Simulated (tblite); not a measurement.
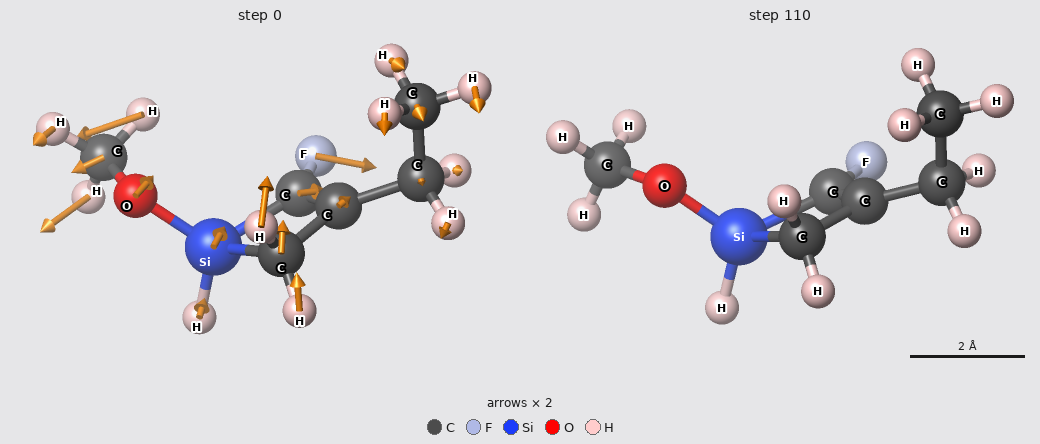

The structure of C6H11FOSi before (left) and after (right) a relaxation, at one scale. The orange arrows give the displacements, magnified 2 times.

The picture is a ball-and-stick view, seen at a tilt.

Level of theory: GFN2-xTB geometry optimisation, gas phase (tblite). 

**Summarise the run.**

Over 110 geometry steps the energy falls by 0.413 eV. The largest move after the best rigid fit is that of an H atom, 0.71 Å. Largest moves by element: H 0.71 Å, F 0.56 Å, C 0.32 Å, O 0.31 Å, Si 0.29 Å. Some distances before and after: C–C 1.589 → 1.488 Å, O–Si 1.666 → 1.615 Å, C–Si 1.864 → 1.913 Å, C–C 1.556 → 1.514 Å. Bond angles that change, for instance: Si–O–C 118.3° → 129.7°, O–Si–C 117.4° → 110.7°, F–C–Si 131.9° → 138.3°. Among other motions, torsion angles change about O–Si by about 25°. Cost: 1.5 s on 1 thread of Arm Neoverse N1, on a shared host.
